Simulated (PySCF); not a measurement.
# Frequency calculation of AlH₃

The run: frequency calculation of AlH₃. Method and program: RKS PBE0-D4/def2-TZVP, density fitting (PySCF 2.14.0).

The geometry comes from this level: PBE0-D4/def2-TZVP.

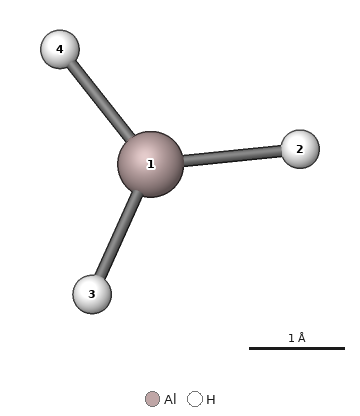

Fig. 1: The structure (ball-and-stick view, seen at a tilt; atoms are numbered from 1 in the order of the input). Sticks mark near contacts. Bond lengths as drawn: Al–H 1.59 Å.

**The input**
```python
import json, numpy as np
from pyscf import gto, scf, dft, mp, cc
EV, BOHR = 27.211386245988, 0.529177210903
mol = gto.M(atom="""
Al -0.093814 -1.440547 1.075775
H 1.008242 -1.994224 0.077966
H -1.614822 -1.392597 0.629517
H 0.325809 -0.935610 2.519348
""", basis="def2-tzvp", charge=0, spin=0, max_memory=8670, verbose=0)
def mean_field(mol, dm=None):
    mf = dft.RKS(mol, xc="pbe0").density_fit()
    mf.conv_tol = 1e-9; mf.grids.level = 4
    mf.kernel(dm0=dm)
    if not mf.converged: mf = mf.newton().run(mf.mo_coeff, mf.mo_occ)
    assert mf.converged
    return mf
def d4(mol):
    from pyscf.dispersion.dftd4 import DFTD4Dispersion
    real = gto.M(atom=[(mol.atom_pure_symbol(i), mol.atom_coord(i)) for i in range(4)], unit='B', charge=mol.charge, spin=None, basis='def2-svp', verbose=0)
    r = DFTD4Dispersion(real, xc="pbe0", atm=True).get_dispersion(grad=True); return r["energy"], r["gradient"]
def energy_and_gradient(mol, dm=None):
    mf = mean_field(mol, dm); e, g = d4(mol)
    return mf, (mf.e_tot + e) * EV, (mf.nuc_grad_method().kernel()[:4] + g) * EV / BOHR
out = {}
from pyscf.hessian import thermo
mf = mean_field(mol); n = mol.natm; h = mf.Hessian().kernel(); x0 = mol.atom_coords()
for i in range(n):
    for a in range(3):
        g = []
        for s in (1, -1):
            x = x0.copy(); x[i, a] += s * 0.005; g.append(d4(mol.set_geom_(x, unit='B', inplace=False))[1])
        h[i, :, a, :] += (g[0] - g[1]) / 0.01
for i in range(n): h[i, i] -= h[i].sum(0)  # translational sum rule: the analytic Hessian lacks the grid's response
w = thermo.harmonic_analysis(mol, h, imaginary_freq=False)['freq_wavenumber']; r = w[w > 0] * 1.239842e-4; T = [298.15, 498.15, 698.15, 898.15]
print("Vibrations: " + " ".join(f"{a:.2f}" for a in w) + f" cm⁻¹, zero-point energy {r.sum() / 2:.6f} eV")
A = [r.sum() / 2 + 8.617333e-5 * t * np.log(1 - np.exp(-r / 8.617333e-5 / t)).sum() for t in T]
out.update(energy=(mf.e_tot + d4(mol)[0]) * EV, converged=True, hessian=(h.transpose(0, 2, 1, 3).reshape(3 * n, -1) * EV / BOHR**2).round(5).tolist(), temperatures=T, free_energy=A)
out['s2'] = mf.spin_square()[0]; out['nelec'] = mol.nelec
print(f"Total energy {out['energy']:.6f} eV, <S^2> {out['s2']:.4f}")
json.dump(out, open("out.json", "w"), default=float)
```

Hardware: 4 threads of Arm Neoverse V1, 23 GiB of memory available, shared host.

Command:
```bash
OMP_NUM_THREADS=4 python run.py
```

**Output**
```
Vibrations: 703.84 788.40 788.81 1923.78 1932.24 1933.50 cm⁻¹, zero-point energy 0.500312 eV
Total energy -6641.744962 eV, <S^2> 0.0000
```

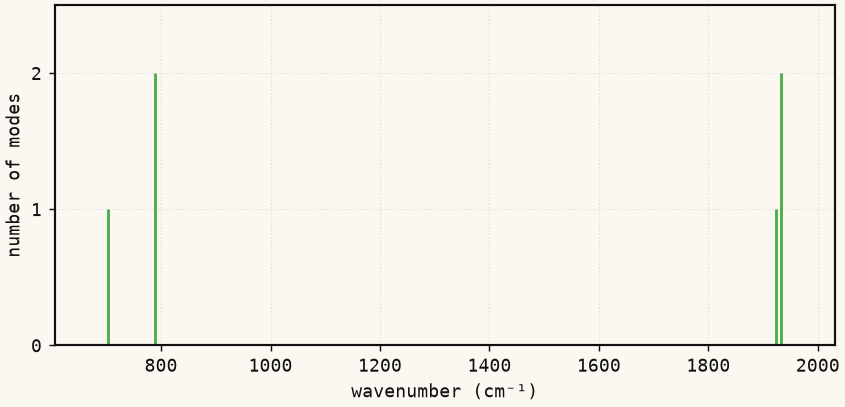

Fig. 2: Harmonic vibrational wavenumbers from the force constants; neighbouring modes closer than 6 cm⁻¹ are counted in one stick. 6 modes from 704 to 1934 cm⁻¹, none imaginary.

**Key numbers**

| quantity | value |
| --- | --- |
| outcome | converged |
| total energy | −6641.7450 eV |
| wall time | 7.2 s (CPU time 23 s) |
| peak memory | 0.77 GiB |
